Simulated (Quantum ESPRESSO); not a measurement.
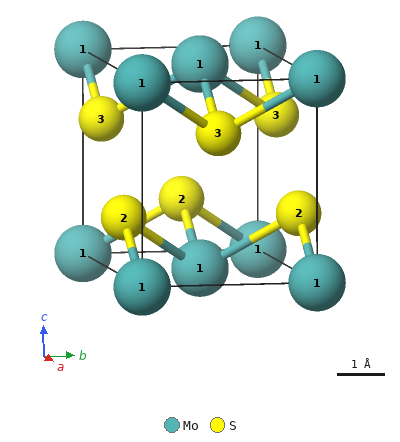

*The structure (ball-and-stick view of the cell 2 times as large as that of the calculation, set on its symmetry axes, seen slightly off an axis; atoms are numbered from 1 in the order of the input).*

# Single-point calculation, with input and output: MoS2 (part 1 of 3)

MoS2 (3 atoms in the cell), computed with Kohn-Sham DFT of a periodic cell, PBEsol, DFT+U, PseudoDojo 0.4.1 SR PBEsol standard, no spin polarisation (Quantum ESPRESSO 7.5).

The structure was built on a prototype by a generator; it need not be a known phase.

## Input file
```
&CONTROL
  calculation = 'scf'
  prefix = 'pwscf'
  outdir = './tmp'
  pseudo_dir = './pseudo'
  tprnfor = .true.
  disk_io = 'nowf'
/
&SYSTEM
  ibrav = 0
  nat = 3
  ntyp = 2
  ecutwfc = 80
  nbnd = 23
  occupations = 'smearing'
  smearing = 'gaussian'
  degauss = 0.00367493
  nosym = .true.
/
&ELECTRONS
  conv_thr = 7.5d-07
  electron_maxstep = 100
  mixing_beta = 0.3
  mixing_ndim = 12
  startingpot = 'file'
  mixing_fixed_ns = 8
/
ATOMIC_SPECIES
Mo    95.9500 Mo.upf
S     32.0600 S.upf
CELL_PARAMETERS angstrom
   3.1479925200   -1.9297820300    0.0000000000
   3.1479925200    1.9297820300    0.0000000000
  -0.0030992400    0.0000000000    4.4393295900
ATOMIC_POSITIONS crystal
Mo     0.0000000000    0.0000000000    0.0000000000
S      0.6879000000    0.6879000000    0.2889000000
S      0.3121000000    0.3121000000    0.7111000000
K_POINTS automatic
5 5 4 0 0 0
HUBBARD {ortho-atomic}
U Mo-4d 6.0
```

## File start.in
```
&CONTROL
  calculation = 'scf'
  prefix = 'pwscf'
  outdir = './tmp'
  pseudo_dir = './pseudo'
  disk_io = 'nowf'
/
&SYSTEM
  ibrav = 0
  nat = 3
  ntyp = 2
  ecutwfc = 80
  nbnd = 23
  occupations = 'smearing'
  smearing = 'gaussian'
  degauss = 0.00367493
  nosym = .true.
/
&ELECTRONS
  conv_thr = 7.5d-07
  electron_maxstep = 1
  mixing_beta = 0.3
  mixing_ndim = 12
  scf_must_converge = .false.
/
ATOMIC_SPECIES
Mo    95.9500 Mo.upf
S     32.0600 S.upf
CELL_PARAMETERS angstrom
   3.1479925200   -1.9297820300    0.0000000000
   3.1479925200    1.9297820300    0.0000000000
  -0.0030992400    0.0000000000    4.4393295900
ATOMIC_POSITIONS crystal
Mo     0.0000000000    0.0000000000    0.0000000000
S      0.6879000000    0.6879000000    0.2889000000
S      0.3121000000    0.3121000000    0.7111000000
K_POINTS automatic
5 5 4 0 0 0
HUBBARD {ortho-atomic}
U Mo-4d 6.0
```

Run on 1 thread of Arm Neoverse V1, 24 GiB of memory available, shared host.

Launch command:
```bash
OMP_NUM_THREADS=1 pw.x -in start.in > start.out
cp occup.txt tmp/pwscf.save/occup.txt
OMP_NUM_THREADS=1 pw.x -in pw.in > pw.out
```

## What the program printed
```
This program is part of the open-source Quantum ESPRESSO suite
     for quantum simulation of materials; please cite
         "P. Giannozzi et al., J. Phys.:Condens. Matter 21 395502 (2009);
         "P. Giannozzi et al., J. Phys.:Condens. Matter 29 465901 (2017);
         "P. Giannozzi et al., J. Chem. Phys. 152 154105 (2020);
          URL
     in publications or presentations arising from this work. More details at

     G-vector sticks info
     --------------------
     sticks:   dense  smooth     PW     G-vecs:    dense   smooth      PW
     Sum        1097    1097    329                35167    35167    5665

     Using Slab Decomposition

     bravais-lattice index     =            0
     lattice parameter (alat)  =       6.9776  a.u.
     unit-cell volume          =     363.9871 (a.u.)^3
     number of atoms/cell      =            3
     number of atomic types    =            2
     number of electrons       =        26.00
     number of Kohn-Sham states=           23
     kinetic-energy cutoff     =      80.0000  Ry
     charge density cutoff     =     320.0000  Ry
     scf convergence threshold =      7.5E-07
     mixing beta               =       0.3000
     number of iterations used =           12  plain     mixing
     Exchange-correlation= PBESOL
                           (   1   4  10   8   0   0   0)
     Hubbard projectors: ortho-atomic
     Hubbard parameters of DFT+U (Dudarev formulation) in eV:
     U(Mo-4d) =  6.0000

     Internal variables: lda_plus_u =T, lda_plus_u_kind = 0

     Internal variables: orbital_resolved =F, hub_pot_fix =F, apply_U = F

     celldm(1)=   6.977650  celldm(2)=   0.000000  celldm(3)=   0.000000
     celldm(4)=   0.000000  celldm(5)=   0.000000  celldm(6)=   0.000000

     crystal axes: (cart. coord. in units of alat)
               a(1) = (   0.852557  -0.522634   0.000000 )
               a(2) = (   0.852557   0.522634   0.000000 )
               a(3) = (  -0.000839   0.000000   1.202284 )

     reciprocal axes: (cart. coord. in units 2 pi/alat)
               b(1) = (  0.586471 -0.956692  0.000409 )
               b(2) = (  0.586471  0.956692  0.000409 )
               b(3) = ( -0.000000  0.000000  0.831750 )

     PseudoPot. # 1 for Mo read from file:
     Mo.upf
     Pseudo is Norm-conserving + core correction, Zval = 14.0
     Generated using ONCVPSP code by D. R. Hamann
     Using radial grid of 1640 points,  6 beta functions with:
                l(1) =   0
                l(2) =   0
                l(3) =   1
                l(4) =   1
                l(5) =   2
                l(6) =   2

     PseudoPot. # 2 for S  read from file:
     S.upf
     Pseudo is Norm-conserving + core correction, Zval =  6.0
     Generated using ONCVPSP code by D. R. Hamann
     Using radial grid of 1146 points,  6 beta functions with:
                l(1) =   0
                l(2) =   0
                l(3) =   1
                l(4) =   1
                l(5) =   2
                l(6) =   2

     atomic species   valence    mass     pseudopotential
     Mo               14.00    95.95000     Mo( 1.00)
     S                 6.00    32.06000     S ( 1.00)

     No symmetry found

   Cartesian axes

     site n.     atom                  positions (alat units)
         1        Mo     tau(   1) = (   0.0000000   0.0000000   0.0000000  )
         2        S      tau(   2) = (   1.1727053   0.0000000   0.3473399  )
         3        S      tau(   3) = (   0.5315692   0.0000000   0.8549442  )

     number of k points=    51  Gaussian smearing, width (Ry)=  0.0037
                       cart. coord. in units 2pi/alat
        k(    1) = (   0.0000000   0.0000000   0.0000000), wk =   0.0200000
        k(    2) = (   0.0000000   0.0000000   0.2079375), wk =   0.0400000
        k(    3) = (   0.0000000   0.0000000  -0.4158751), wk =   0.0200000
        k(    4) = (   0.1172942   0.1913384   0.0000819), wk =   0.0400000
        k(    5) = (   0.1172942   0.1913384   0.2080194), wk =   0.0400000
        k(    6) = (   0.1172942   0.1913384  -0.4157932), wk =   0.0400000
        k(    7) = (   0.1172942   0.1913384  -0.2078557), wk =   0.0400000
        k(    8) = (   0.2345884   0.3826767   0.0001638), wk =   0.0400000
        k(    9) = (   0.2345884   0.3826767   0.2081013), wk =   0.0400000
        k(   10) = (   0.2345884   0.3826767  -0.4157113), wk =   0.0400000
        k(   11) = (   0.2345884   0.3826767  -0.2077738), wk =   0.0400000
        k(   12) = (   0.1172942  -0.1913384   0.0000819), wk =   0.0400000
        k(   13) = (   0.1172942  -0.1913384   0.2080194), wk =   0.0400000
        k(   14) = (   0.1172942  -0.1913384  -0.4157932), wk =   0.0400000
        k(   15) = (   0.1172942  -0.1913384  -0.2078557), wk =   0.0400000
        k(   16) = (   0.2345884  -0.0000000   0.0001638), wk =   0.0400000
        k(   17) = (   0.2345884  -0.0000000   0.2081013), wk =   0.0400000
        k(   18) = (   0.2345884  -0.0000000  -0.4157113), wk =   0.0400000
        k(   19) = (   0.2345884  -0.0000000  -0.2077738), wk =   0.0400000
        k(   20) = (   0.3518827   0.1913384   0.0002457), wk =   0.0400000
        k(   21) = (   0.3518827   0.1913384   0.2081832), wk =   0.0400000
        k(   22) = (   0.3518827   0.1913384  -0.4156294), wk =   0.0400000
        k(   23) = (   0.3518827   0.1913384  -0.2076919), wk =   0.0400000
        k(   24) = (  -0.1172942  -0.5740151  -0.0000819), wk =   0.0400000
        k(   25) = (  -0.1172942  -0.5740151   0.2078557), wk =   0.0400000
        k(   26) = (  -0.1172942  -0.5740151  -0.4159570), wk =   0.0400000
        k(   27) = (  -0.1172942  -0.5740151  -0.2080194), wk =   0.0400000
        k(   28) = (   0.0000000  -0.3826767   0.0000000), wk =   0.0400000
        k(   29) = (   0.0000000  -0.3826767   0.2079375), wk =   0.0400000
        k(   30) = (   0.0000000  -0.3826767  -0.4158751), wk =   0.0400000
        k(   31) = (   0.0000000  -0.3826767  -0.2079375), wk =   0.0400000
        k(   32) = (   0.2345884  -0.3826767   0.0001638), wk =   0.0400000
        k(   33) = (   0.2345884  -0.3826767   0.2081013), wk =   0.0400000
        k(   34) = (   0.2345884  -0.3826767  -0.4157113), wk =   0.0400000
        k(   35) = (   0.2345884  -0.3826767  -0.2077738), wk =   0.0400000
        k(   36) = (   0.3518827  -0.1913384   0.0002457), wk =   0.0400000
        k(   37) = (   0.3518827  -0.1913384   0.2081832), wk =   0.0400000
        k(   38) = (   0.3518827  -0.1913384  -0.4156294), wk =   0.0400000
        k(   39) = (   0.3518827  -0.1913384  -0.2076919), wk =   0.0400000
        k(   40) = (   0.4691769  -0.0000000   0.0003275), wk =   0.0400000
        k(   41) = (   0.4691769  -0.0000000   0.2082651), wk =   0.0400000
        k(   42) = (   0.4691769  -0.0000000  -0.4155475), wk =   0.0400000
        k(   43) = (   0.4691769  -0.0000000  -0.2076100), wk =   0.0400000
        k(   44) = (   0.0000000  -0.7653534  -0.0000000), wk =   0.0400000
        k(   45) = (   0.0000000  -0.7653534   0.2079375), wk =   0.0400000
        k(   46) = (   0.0000000  -0.7653534  -0.4158751), wk =   0.0400000
        k(   47) = (   0.0000000  -0.7653534  -0.2079375), wk =   0.0400000
        k(   48) = (   0.1172942  -0.5740151   0.0000819), wk =   0.0400000
        k(   49) = (   0.1172942  -0.5740151   0.2080194), wk =   0.0400000
        k(   50) = (   0.1172942  -0.5740151  -0.4157932), wk =   0.0400000
        k(   51) = (   0.1172942  -0.5740151  -0.2078557), wk =   0.0400000

     Dense  grid:    35167 G-vectors     FFT dimensions: (  40,  40,  48)

     The initial density is read from file :
     ./tmp/pwscf.save/charge-density

     Number of Hubbard iterations with fixed ns =  8

     STARTING HUBBARD OCCUPATIONS:

     =================== HUBBARD OCCUPATIONS ===================
     ------------------------ ATOM    1 ------------------------
     Tr[ns(  1)] =   1.99980
     eigenvalues:
      -0.000 -0.000  0.000  0.000  1.000
     eigenvectors (columns):
       0.565  0.174  0.576  0.056  0.562
      -0.586  0.025  0.069  0.674  0.444
       0.074  0.481  0.378  0.439 -0.654
      -0.550 -0.050  0.660 -0.506 -0.058
      -0.171  0.857 -0.292 -0.307  0.236
     occupation matrix ns (before diag.):
       0.316  0.250 -0.367 -0.032  0.133
       0.250  0.197 -0.290 -0.026  0.105
      -0.367 -0.290  0.427  0.038 -0.155
      -0.032 -0.026  0.038  0.003 -0.014
       0.133  0.105 -0.155 -0.014  0.056

     Number of occupied Hubbard levels =    1.9998

     Atomic wfc used for Hubbard projectors are orthogonalized

     Starting wfcs are   18 randomized atomic wfcs +    5 random wfcs

     Self-consistent Calculation

     iteration #  1     ecut=    80.00 Ry     beta= 0.30
     Davidson diagonalization with overlap
     c_bands:  1 eigenvalues not converged
     c_bands:  2 eigenvalues not converged
     c_bands:  1 eigenvalues not converged
     c_bands:  1 eigenvalues not converged
     c_bands:  1 eigenvalues not converged
     c_bands:  1 eigenvalues not converged
     c_bands:  1 eigenvalues not converged
     c_bands:  1 eigenvalues not converged
     ethr =  1.00E-05,  avg # of iterations = 16.8

     =================== HUBBARD OCCUPATIONS ===================
     ------------------------ ATOM    1 ------------------------
     Tr[ns(  1)] =   9.16392
     eigenvalues:
       0.822  0.895  0.944  0.953  0.968
     eigenvectors (columns):
       0.059  0.436  0.322  0.472 -0.693
      -0.773 -0.018  0.042 -0.495 -0.395
      -0.211  0.617  0.514 -0.088  0.550
      -0.584 -0.276 -0.048  0.722  0.245
       0.119 -0.594  0.792 -0.065 -0.040
     occupation matrix ns (before diag.):
       0.948  0.010 -0.021  0.009  0.012
       0.010  0.877 -0.024 -0.061  0.011
      -0.021 -0.024  0.927 -0.004  0.020
       0.009 -0.061 -0.004  0.905 -0.000
       0.012  0.011  0.020 -0.000  0.925

     Number of occupied Hubbard levels =    9.1639

     RESET ns to initial values (iter <= mixing_fixed_ns)

     total energy              =    -178.29490752 Ry
     estimated scf accuracy    <      16.23380407 Ry

     iteration #  2     ecut=    80.00 Ry     beta= 0.30
     Davidson diagonalization with overlap
     ethr =  1.00E-02,  avg # of iterations =  2.0

     RESET ns to initial values (iter <= mixing_fixed_ns)

     total energy              =    -183.79518097 Ry
     estimated scf accuracy    <       4.92838392 Ry

     iteration #  3     ecut=    80.00 Ry     beta= 0.30
     Davidson diagonalization with overlap
     ethr =  1.00E-02,  avg # of iterations =  1.2

     RESET ns to initial values (iter <= mixing_fixed_ns)

     total energy              =    -183.84174210 Ry
     estimated scf accuracy    <       1.05981815 Ry

     iteration #  4     ecut=    80.00 Ry     beta= 0.30
     Davidson diagonalization with overlap
     ethr =  4.08E-03,  avg # of iterations =  1.0

     RESET ns to initial values (iter <= mixing_fixed_ns)

     total energy              =    -183.84717492 Ry
     estimated scf accuracy    <       0.26871318 Ry

     iteration #  5     ecut=    80.00 Ry     beta= 0.30
     Davidson diagonalization with overlap
     ethr =  1.03E-03,  avg # of iterations =  1.1

     RESET ns to initial values (iter <= mixing_fixed_ns)

     total energy              =    -183.79745147 Ry
     estimated scf accuracy    <       0.10258156 Ry

     iteration #  6     ecut=    80.00 Ry     beta= 0.30
     Davidson diagonalization with overlap
     ethr =  3.95E-04,  avg # of iterations =  2.1

     RESET ns to initial values (iter <= mixing_fixed_ns)

     total energy              =    -183.84510722 Ry
     estimated scf accuracy    <       0.22365713 Ry

     iteration #  7     ecut=    80.00 Ry     beta= 0.30
     Davidson diagonalization with overlap
     ethr =  3.95E-04,  avg # of iterations =  1.0

     RESET ns to initial values (iter <= mixing_fixed_ns)

     total energy              =    -183.82843983 Ry
     estimated scf accuracy    <       0.07683327 Ry

     iteration #  8     ecut=    80.00 Ry     beta= 0.30
     Davidson diagonalization with overlap
     ethr =  2.96E-04,  avg # of iterations =  1.0

     RESET ns to initial values (iter <= mixing_fixed_ns)

     total energy              =    -183.83851454 Ry
     estimated scf accuracy    <       0.00012974 Ry

     iteration #  9     ecut=    80.00 Ry     beta= 0.30
     Davidson diagonalization with overlap
     ethr =  4.99E-07,  avg # of iterations =  5.8

     total energy              =    -183.83869410 Ry
     estimated scf accuracy    <       0.19186930 Ry

     iteration # 10     ecut=    80.00 Ry     beta= 0.30
     Davidson diagonalization with overlap
     ethr =  4.99E-07,  avg # of iterations =  1.0

     total energy              =    -183.83877498 Ry
     estimated scf accuracy    <       0.19186298 Ry

     iteration # 11     ecut=    80.00 Ry     beta= 0.30
     Davidson diagonalization with overlap
     ethr =  4.99E-07,  avg # of iterations =  1.0

     total energy              =    -183.83867605 Ry
     estimated scf accuracy    <       0.19147477 Ry

     iteration # 12     ecut=    80.00 Ry     beta= 0.30
     Davidson diagonalization with overlap
     ethr =  4.99E-07,  avg # of iterations =  1.0

     total energy              =    -183.83681802 Ry
     estimated scf accuracy    <       0.19153486 Ry

     iteration # 13     ecut=    80.00 Ry     beta= 0.30
     Davidson diagonalization with overlap
     ethr =  4.99E-07,  avg # of iterations =  1.0

     total energy              =    -183.83597576 Ry
     estimated scf accuracy    <       0.19310933 Ry

     iteration # 14     ecut=    80.00 Ry     beta= 0.30
     Davidson diagonalization with overlap
     ethr =  4.99E-07,  avg # of iterations =  1.0

     total energy              =    -183.83491392 Ry
     estimated scf accuracy    <       0.19424136 Ry
```

The PBEsol+U single point behind this (3 atoms in its input) took 5.8 min on one thread of Arm Neoverse V1. The machine was shared with other jobs, which can slow a run.
